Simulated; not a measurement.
# Lattice dynamics of HfSi (model cell, started as wurtzite), part 2 of 3

Aim: the vibrations of HfSi (model cell, started as wurtzite), their spectra, and whether the structure is stable.

DFT PBEsol, scalar-relativistic, plane waves, PAW.

So far. Step 4 (Relaxing to small forces for the phonons): The forces vanish by symmetry and the pressure is 0.000 GPa, within the tolerances set. The cell now holds 23.23 Å³/atom. Within 0.01 Å the structure now has space group P6_3/mmc, not the P6_3mc of the start. The relaxed cell has a = 4.545, c = 5.194 Å (conventional setting).

The structure was built from a prototype and need not be the compound's stable phase.

## Step 5: Linear response at the zone centre

The zone centre comes first: it holds the modes that light can see, as far as symmetry allows. No field response is asked, since the mesh shows no gap.

File input.yaml:

```yaml
crystal:
  lattice:
    - [4.5453468299, 0.0, 0.0]
    - [-2.2726734149, 3.9363858237, 0.0]
    - [0.0, 0.0, 5.1942624612]
  atoms:
    - { symbol: Hf, position: [0.3333333333, 0.6666666667, -0.0625] }
    - { symbol: Hf, position: [0.6666666667, 0.3333333333, 0.4375] }
    - { symbol: Si, position: [0.3333333333, 0.6666666667, 0.4375] }
    - { symbol: Si, position: [0.6666666667, 0.3333333333, 0.9375] }
kpoints:
  mp_grid: { grid: [10, 10, 8] }
hamiltonian:
  xc: pbesol
scf:
  occupations: { method: methfessel_paxton, width: 0.15 }
output:
  eigenvalues: true
phonons:
  method: dfpt
```

Started as:

```bash
> dft run input.yaml --threads 4 --pin off --max-ram 7168MiB --backend cpu --events-out ev --progress --plain --runs-dir out
```

Numbers of over 12 decimals in the logs are rounded to 6 here.

What it wrote:

```text
zone centre: on kpoints.mp_grid the ground state, and the responses unless they are solved on pairs of k-points, stand on 155 of the mesh's 800 k-points, reduced under 4 symmetry operations, with k and −k counted as one. Each operation leaves every solved displacement unchanged or reverses it
[...]
Crystal: 4 atoms, lattice volume = 92.937 Å³
Basis set: ecut = 420 eV, 1823 PW (Γ), exchange–correlation on 64×64×80 points (8 copies of the dense FFT grid, shifted against one another)
Bands: 36, of which v1, the nominal top of the filled ones, is band 30 counted from 1 (29 counted from 0)
Symmetry: 24 space group operations
k-points: 155 of 800 (irreducible under 4 space group operations, time reversal used)
[...]
SCF iter   1: F=—  HF=-32439.571816 eV  |F-HF|=—  |Δ(HF+E_count)|=         —  Δρ=4.79e-3  dr2=2.62e-2  ethr=1.77e-3  ⟨swp⟩=5.2  Hψ=19646  notcnv=0
[...]
SCF iter  11: F=-32439.563709 eV  HF=-32439.563709 eV  |F-HF|=0.00e0  |Δ(HF+E_count)|=  2.91e-11  S|Δr|=    0.00e0  Δρ=6.08e-8  dr2=3.24e-12  ethr=1.00e-12  ⟨swp⟩=9.1  Hψ=27301  notcnv=0
SCF 1 converged in 11 iterations: F = -32439.563709 eV  dr2 = 3.24e-12
[...]
DFPT response loops at Γ: preconditioner auto → Kerker (q_TF=auto, 2.536 Å⁻¹) (partly filled bands, converged f_vac=0.057); β = 1.00, the filter's whole step (`scf.mixing.beta` (0.50) is not read by the response loops under this deck's `scf.mixing.preconditioner`; to damp them name `kerker` or `kerker_dos`, under which they read `scf.mixing.beta`, and type it under 1.00, their step now; both keys bind the ground state too); Broyden in place of MSR1
SCF converged after 11 iterations
[...]
Free energy (F): -32439.563709 eV
[...]
Internal energy: -32439.563900 eV  (E = F + TS)
E sigma→0 (E₀):  -32439.563756 eV
Entropy (-TS):   0.000191 eV (0.048 meV/atom)
Fermi energy:    11.214698 eV
[...]
--- Band table (eV; the first three rows and the last of 155) ---
  k-point 0: bands = [... 26 lower, 9.5081, 9.8142, 9.8142, 11.5745, 11.5745, 12.5067, 14.0805, 14.2718, ... 2 higher]
  k-point 1: bands = [... 26 lower, 9.4614, 9.6886, 9.6886, 11.8361, 11.8361, 12.0436, 14.1731, 14.5063, ... 2 higher]
  k-point 2: bands = [... 26 lower, 9.3543, 9.4622, 9.4622, 11.0095, 12.4591, 12.4591, 14.2864, 14.7714, ... 2 higher]
  k-point 154: bands = [... 26 lower, 9.4292, 9.4292, 10.2243, 10.2243, 12.3273, 12.3273, 13.9505, 13.9505, ... 2 higher]
--- Phonons (Γ-DFPT): 4 representative perturbations + reference, on 155 of 800 k-points (Σ response iterations 12) ---
  k mesh reduced under 4 symmetry operations, with k and −k counted as one. Each operation leaves every solved displacement unchanged or reverses it
  ASR residual: 1.845e-5 → 0.000e0 eV/Å²; symmetrization residual: 7.618e-6 eV/Å²
  ASR residual per site (eV/Å²): 1.84e-5 1.84e-5 1.34e-5 1.34e-5
  Γ frequencies (cm⁻¹): 0.00 0.00 0.00 80.26 94.19 94.19 318.32 318.32 322.11 322.11 349.77 390.83
  non-analytic LO–TO correction: not included (Born effective charges unavailable; polar crystals: no LO–TO splitting at Γ)
```

Run time: 76 s. Hardware: 4 threads of Arm Neoverse V1, shared host; peak memory 1.8 GiB.

The column dr2 measures how far the density is from self-consistency, as an energy; F and HF (Harris–Foulkes) agree once it is small.

Numbers from this step:

| Item | Value |
| --- | --- |
| sum-rule residual before enforcement | 1.84e-5 eV/Å² |
| point group | 6/mmm |
| highest optical mode at the zone centre (no LO-TO term) | 390.8 cm⁻¹ |
| lowest optical zone-centre mode | 80.26 cm⁻¹ |

Patterns of degenerate modes are one choice out of their space. Modes at Γ, with each element's share of the kinetic energy:

| mode | frequency (cm⁻¹) | symmetry | Hf % | Si % |
| --- | --- | --- | --- | --- |
| 1 | 0.0 | acoustic | 86 | 14 |
| 2 | 0.0 | acoustic | 86 | 14 |
| 3 | 0.0 | acoustic | 86 | 14 |
| 4 | 80.3 | B1g | 90 | 10 |
| 5 | 94.2 | E2g | 92 | 8 |
| 6 | 94.2 | E2g | 92 | 8 |
| 7 | 318.3 | E2g | 8 | 92 |
| 8 | 318.3 | E2g | 8 | 92 |
| 9 | 322.1 | E1u | 14 | 86 |
| 10 | 322.1 | E1u | 14 | 86 |
| 11 | 349.8 | A2u | 14 | 86 |
| 12 | 390.8 | B1g | 10 | 90 |

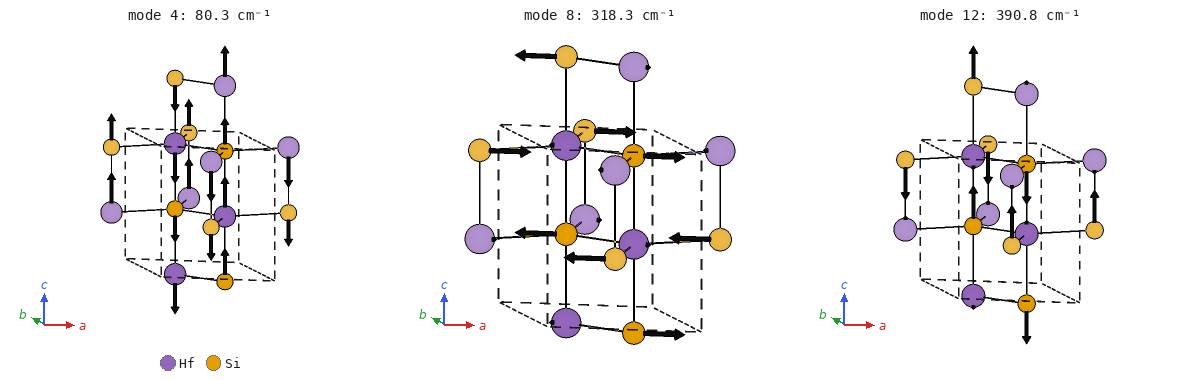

Displacement patterns of modes 4, 8 and 12 at Γ; arrows are exaggerated. Some periodic images of atoms are drawn too.

Before it was imposed, the acoustic sum rule was missed by 1.8e-5 eV/Å². Small misses are needed for a sound result but don't prove that mesh and cutoff are converged. The lowest optical mode is real, 80.3 cm⁻¹.

## Step 6: Response at finite wavevector

Stability and thermal properties need the whole zone. Linear response on a 2×2×2 q mesh gives force constants as far as a supercell of that size would.

Edit input.yaml of step 5 so:

```diff
@@ -20 +20,9 @@
   method: dfpt
+  qmesh: [2, 2, 2]
+  temperatures: { t_max: 1000, t_step: 50 }
+  qpath:
+    path:
+      - [[0.0, 0.0, 0.0], [0.5, 0.0, 0.0], [0.33333333, 0.33333333, 0.0], [0.0, 0.0, 0.0], [0.0, 0.0, 0.5], [0.5, 0.0, 0.5], [0.33333333, 0.33333333, 0.5], [0.0, 0.0, 0.5]]
+      - [[0.5, 0.0, 0.5], [0.5, 0.0, 0.0]]
+      - [[0.33333333, 0.33333333, 0.5], [0.33333333, 0.33333333, 0.0]]
+    npoints: 10
```

What it wrote:

```text
Warning: phonons: the dynamical matrix that this run interpolates holds no multipole term above the dipole-dipole one, and a site of this crystal is no centre of inversion, so its interpolated transverse optical and acoustic branches and sound speeds can stay off near Gamma, and the density of states and the thermodynamics with them. What a run solves at a wave vector of phonons.qpoints, Gamma apart, where the deck admits one, is free of this, and under fd what a larger phonons.supercell samples
[...]
Crystal: 4 atoms, lattice volume = 92.937 Å³
Basis set: ecut = 420 eV, 1823 PW (Γ), exchange–correlation on 64×64×80 points (8 copies of the dense FFT grid, shifted against one another)
Bands: 36, of which v1, the nominal top of the filled ones, is band 30 counted from 1 (29 counted from 0)
Symmetry: 24 space group operations
k-points: 70 of 800
[...]
SCF iter   1: F=—  HF=-32439.571840 eV  |F-HF|=—  |Δ(HF+E_count)|=         —  Δρ=4.79e-3  dr2=2.62e-2  ethr=1.77e-3  ⟨swp⟩=5.2  Hψ=8887  notcnv=0
[...]
SCF iter  11: F=-32439.563709 eV  HF=-32439.563709 eV  |F-HF|=1.09e-11  |Δ(HF+E_count)|=  3.64e-11  S|Δr|=    0.00e0  Δρ=6.03e-8  dr2=3.20e-12  ethr=1.00e-12  ⟨swp⟩=9.1  Hψ=12302  notcnv=0
SCF 1 converged in 11 iterations: F = -32439.563709 eV  dr2 = 3.20e-12
[...]
SCF iter   1: F=—  HF=-32439.563708 eV  |F-HF|=—  |Δ(HF+E_count)|=         —  Δρ=2.57e-7  dr2=5.84e-11  ethr=4.54e-8  ⟨swp⟩=3.9  Hψ=16551  notcnv=0
eigensolver tolerance schedule: the retry pair's looser diagonalisation over-reported the residual by 466432.91 of it (diagonalisation noise at an unbounded share of the residual, at the tolerance the schedule requests for it); recorded, not acted on — ethr = c·dr2/N_el stays at c = 1.0e-1
[...]
SCF iter   2: F=—  HF=-32439.563709 eV  |F-HF|=—  |Δ(HF+E_count)|=   9.67e-7  S|Δr|=    0.00e0  Δρ=1.06e-7  dr2=6.74e-12  ethr=1.00e-12  ⟨swp⟩=3.8  Hψ=12047  notcnv=0
SCF iter   3: F=-32439.563709 eV  HF=-32439.563709 eV  |F-HF|=7.28e-12  |Δ(HF+E_count)|=  7.28e-12  S|Δr|=    0.00e0  Δρ=7.60e-8  dr2=3.71e-12  ethr=1.00e-12  ⟨swp⟩=1.0  Hψ=5320  notcnv=0
SCF 2 converged in 3 iterations: F = -32439.563709 eV  dr2 = 3.71e-12
phonons: the bands overlap, so this run is a metal and interpolates without the dipole-dipole term. If the crystal is really an insulator or semiconductor, its LO-TO splitting is missing
NSCF: frozen V_eff on 70 k-points
[...]
DFPT response loops at q = (0, 0, 0) (fractional): preconditioner auto → Kerker (q_TF=auto, 2.536 Å⁻¹) (partly filled bands, converged f_vac=0.057); β = 1.00, the filter's whole step (`scf.mixing.beta` (0.50) is not read by the response loops under this deck's `scf.mixing.preconditioner`; to damp them name `kerker` or `kerker_dos`, under which they read `scf.mixing.beta`, and type it under 1.00, their step now; both keys bind the ground state too); Broyden in place of MSR1
[...]
SCF converged after 11 iterations
[...]
Free energy (F): -32439.563709 eV
[...]
Internal energy: -32439.563900 eV  (E = F + TS)
E sigma→0 (E₀):  -32439.563756 eV
Entropy (-TS):   0.000191 eV (0.048 meV/atom)
Fermi energy:    11.214698 eV
[...]
--- Band table (eV; the first three rows and the last of 70) ---
  k-point 0: bands = [... 26 lower, 9.5081, 9.8142, 9.8142, 11.5745, 11.5745, 12.5067, 14.0805, 14.2718, ... 2 higher]
  k-point 1: bands = [... 26 lower, 9.4614, 9.6886, 9.6886, 11.8361, 11.8361, 12.0436, 14.1731, 14.5063, ... 2 higher]
  k-point 2: bands = [... 26 lower, 9.3543, 9.4622, 9.4622, 11.0095, 12.4591, 12.4591, 14.2864, 14.7714, ... 2 higher]
  k-point 69: bands = [... 26 lower, 9.2765, 9.2765, 10.3426, 10.3426, 12.0930, 12.0930, 14.3002, 14.3002, ... 2 higher]
--- Phonons (Γ-DFPT): 4 representative perturbations + reference (Σ response iterations 12) ---
  ASR residual: 1.886e-5 → 0.000e0 eV/Å²; symmetrization residual: 7.806e-6 eV/Å²
  ASR residual per site (eV/Å²): 1.89e-5 1.89e-5 1.27e-5 1.27e-5
[...]
--- Phonons (arbitrary-q DFPT): 4 irreducible q on the 2×2×2 mesh ---
  q = [0.0000, 0.0000, 0.0000] (star 1, of the zone-centre solve; hermiticity 1.24e-6, symmetrization 7.84e-11): -0.00 -0.00 0.00 80.26 94.19 94.19 318.32 318.32 322.11 322.11 349.77 390.83
  q = [0.0000, 0.0000, -0.5000] (star 1, 4 solved perturbations in 450 linear systems a pass and spin channel, the states on 155 of 800 k-point pairs; hermiticity 1.47e-7, symmetrization 1.49e-9): 57.94 57.94 57.94 57.94 148.16 148.16 317.40 317.40 317.40 317.40 361.70 361.70
  q = [0.0000, -0.5000, 0.0000] (star 3, 6 solved perturbations on 155 of 800 k-point pairs; hermiticity 6.20e-6, symmetrization 2.97e-6): 11.78 52.75 70.94 90.72 116.25 121.95 313.08 321.83 322.25 325.49 377.07 377.85
[...]
sum rule: each row above includes the acoustic sum rule's correction from the zone centre's row sums; it moved no ω² by more than (0.35 cm⁻¹)²
  mesh force constants: q→R imaginary residual 3.06e-17; ASR residual 1.886e-5 → 0.000e0 eV/Å²; symmetrization residual 1.243e-14 eV/Å²
  interpolated dispersion: 93 rows × 12 modes
  density of states and harmonic sums: on the 16×16×12 q-mesh, interpolated from the force constants of a 2×2×2 supercell (no non-analytic term)
  largest difference from the sums on the solved wave vectors: F 6.63e-2 eV, S 9.85e-5 and C_V 3.22e-5 eV/K
  zero-point energy: 0.158845 eV/cell   skipped modes (ω ≤ 0): 3   left out of the sums: 8.14e-5 of the cell's modes: C_V's classical limit lies that fraction below 3 k_B per atom; for a crystal, a wire or a layer, F and S can be off by more, and a phonons.interpolated_qmesh denser along its periods is the remedy for the sampling
```

It took 5.4 min on 4 threads; peak memory 1.6 GiB; 21 min of CPU time.

This step gave:

- sum-rule residual before enforcement: 1.89e-5 eV/Å²
- lowest frequency on the path: 0 cm⁻¹
- highest frequency on the path or at a solved wavevector: 390.8 cm⁻¹
- mean frequency: 213.5 cm⁻¹
- Debye temperature (second moment): 461 K
- logarithmic mean frequency: 164.6 cm⁻¹
- lowest mode on the q mesh (acoustic modes at Γ apart): 11.78 cm⁻¹
- zero-point energy per atom: 39.71 meV
- heat capacity at 300 K: 22.33 J/(mol atoms K)
- vibrational entropy at 300 K: 32.22 J/(mol atoms K)
- edges of the widest gap between branches, on path and mesh: 157.6, 306 cm⁻¹

Frequencies (cm⁻¹) solved at each irreducible wavevector; negative means imaginary. Frequencies by wavevector, by row:

| q in reciprocal lattice units | star | mode 1 | mode 2 | mode 3 | mode 4 | mode 10 | mode 11 | mode 12 |
| --- | --- | --- | --- | --- | --- | --- | --- | --- |
| 0 0 0 | 1 | 0 | 0 | 0 | 80.3 | 322.1 | 349.8 | 390.8 |
| 0 0 -0.5 | 1 | 57.9 | 57.9 | 57.9 | 57.9 | 317.4 | 361.7 | 361.7 |
| 0 -0.5 0 | 3 | 11.8 | 52.8 | 70.9 | 90.7 | 325.5 | 377.1 | 377.9 |
| 0 -0.5 -0.5 | 3 | 59.8 | 59.8 | 116.4 | 116.4 | 323.6 | 364.4 | 364.4 |

Interpolated from a 2×2×2 q mesh. Phonon branches along the path, in cm⁻¹:

| point | branch 1 | branch 2 | branch 3 | branch 4 | branch 9 | branch 10 | branch 11 | branch 12 |
| --- | --- | --- | --- | --- | --- | --- | --- | --- |
| Γ | 0 | 0 | 0 | 80 | 322 | 322 | 350 | 391 |
| M | 12 | 53 | 71 | 91 | 322 | 326 | 377 | 378 |
| K | 33 | 63 | 63 | 88 | 327 | 331 | 378 | 378 |
| Γ | 0 | 0 | 0 | 80 | 322 | 322 | 350 | 391 |
| A | 58 | 58 | 58 | 58 | 317 | 317 | 362 | 362 |
| L | 60 | 60 | 116 | 116 | 324 | 324 | 364 | 364 |
| H | 63 | 63 | 124 | 124 | 328 | 328 | 364 | 364 |
| A | 58 | 58 | 58 | 58 | 317 | 317 | 362 | 362 |
| jump to L | 60 | 60 | 116 | 116 | 324 | 324 | 364 | 364 |
| M | 12 | 53 | 71 | 91 | 322 | 326 | 377 | 378 |
| jump to H | 63 | 63 | 124 | 124 | 328 | 328 | 364 | 364 |
| K | 33 | 63 | 63 | 88 | 327 | 331 | 378 | 378 |

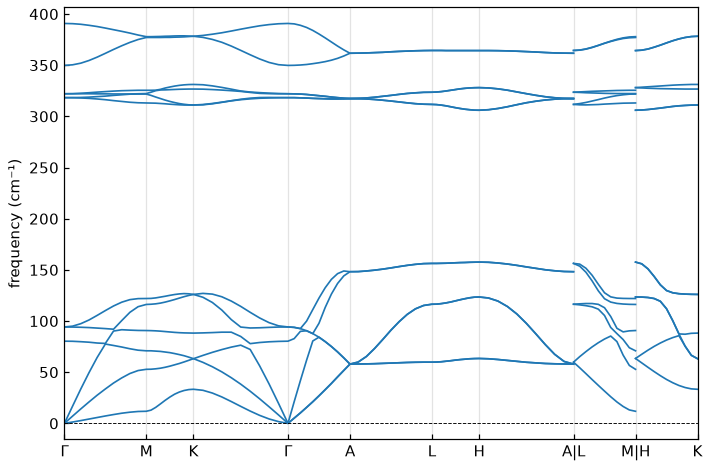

Phonon branches along the path.

The phonon density of states has structure finer than the step of the table below, so its rows give means over 20 cm⁻¹, whole bins alone (the curve runs from 2.5 to 392 cm⁻¹). Peaks (cm⁻¹: height): 117.5: 0.0814, 322.5: 0.228, 367.5: 0.102.

Tetrahedra on a 16×16×12 mesh, mean over bins of 5 cm-1. Interpolated from a 2×2×2 q mesh. The phonon density of states by wavenumber; means over each step:

| wavenumber (cm⁻¹) | phonon density of states (1/cm⁻¹/cell) |
| --- | --- |
| 20 | 0.0191 |
| 40 | 0.0264 |
| 60 | 0.0340 |
| 80 | 0.0604 |
| 100 | 0.0538 |
| 120 | 0.0624 |
| 140 | 0.0288 |
| 160 | 0.0132 |
| 180 | 0 |
| 200 | 0 |
| 220 | 0 |
| 240 | 0 |
| 260 | 0 |
| 280 | 0 |
| 300 | 0.0196 |
| 320 | 0.170 |
| 340 | 0.0106 |
| 360 | 0.0525 |
| 380 | 0.0460 |

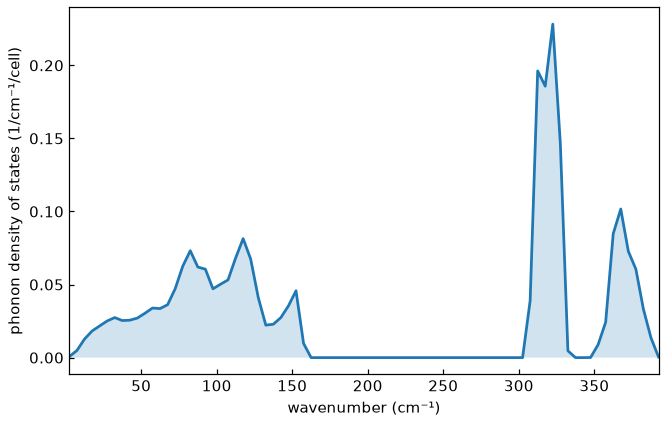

Phonon density of states, plotted against wavenumber.

The partial phonon density of states has structure finer than the step of the table below, so its rows give means over 20 cm⁻¹, whole bins alone (the curve runs from -10 to 413 cm⁻¹). Peaks (cm⁻¹: height): Hf 88.3: 0.0733, 117.6: 0.0770, 146.8: 0.0359, 324.9: 0.0237; Si 322.2: 0.188, 364.7: 0.0941.

Phonopy on the run's constants, 15x15x11 mesh, Gaussian sigma 3.0 cm-1. Interpolated from a 2×2×2 q mesh. The partial phonon density of states by wavenumber; means over each step; values in 1/cm⁻¹/cell:

| wavenumber (cm⁻¹) | Hf | Si |
| --- | --- | --- |
| 0 | 0.00189 | 3.1e-4 |
| 20 | 0.0163 | 0.00272 |
| 40 | 0.0231 | 0.00360 |
| 60 | 0.0298 | 0.00403 |
| 80 | 0.0556 | 0.00599 |
| 100 | 0.0480 | 0.00350 |
| 120 | 0.0619 | 0.00187 |
| 140 | 0.0262 | 7.1e-4 |
| 160 | 0.0143 | 8.2e-5 |
| 180 | 0 | 0 |
| 200 | 0 | 0 |
| 220 | 0 | 0 |
| 240 | 0 | 0 |
| 260 | 0 | 0 |
| 280 | 0 | 0 |
| 300 | 5.0e-4 | 0.0190 |
| 320 | 0.0148 | 0.158 |
| 340 | 9.0e-4 | 0.00757 |
| 360 | 0.00253 | 0.0505 |
| 380 | 0.00395 | 0.0414 |
| 400 | 1.0e-4 | 9.1e-4 |

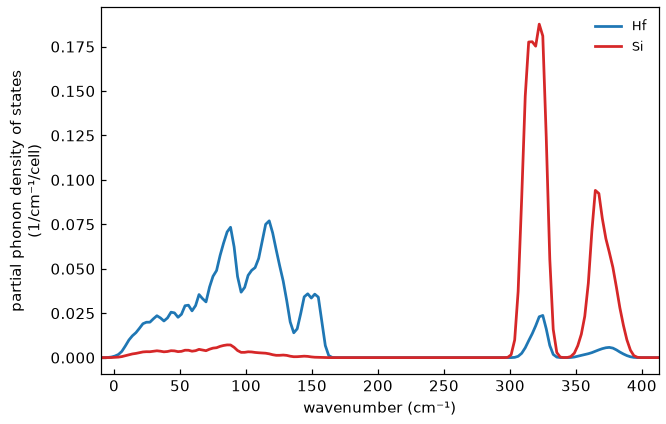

Partial phonon density of states, plotted against wavenumber.

Harmonic thermodynamic functions per atom, from the density of states. Interpolated from a 2×2×2 q mesh. Thermodynamic functions, by row:

| T (K) | F_vib (meV/atom) | S (J/mol-atom/K) | C_V (J/mol-atom/K) |
| --- | --- | --- | --- |
| 0 | 39.71 | 0 | 0 |
| 50 | 38.68 | 5.204 | 7.364 |
| 100 | 34.14 | 12.16 | 13.06 |
| 200 | 15.32 | 23.64 | 19.8 |
| 300 | -13.84 | 32.22 | 22.33 |
| 400 | -50.79 | 38.81 | 23.39 |
| 500 | -93.84 | 44.09 | 23.93 |
| 600 | -141.9 | 48.49 | 24.23 |
| 700 | -194.1 | 52.24 | 24.41 |
| 800 | -250 | 55.5 | 24.53 |
| 900 | -309.1 | 58.4 | 24.62 |
| 1000 | -370.9 | 61 | 24.68 |

(Part 2 of 3 ends here.)

[Logs are printed without paths, hosts, clocks, repeated set-up lines and the standing remarks that a program may print on its own settings, such as how far it seeks lower states.]

[Hosts, paths, dates, database ids (printed as entryN), source tags and the programs' standing remarks are cut or masked in the printed files.]
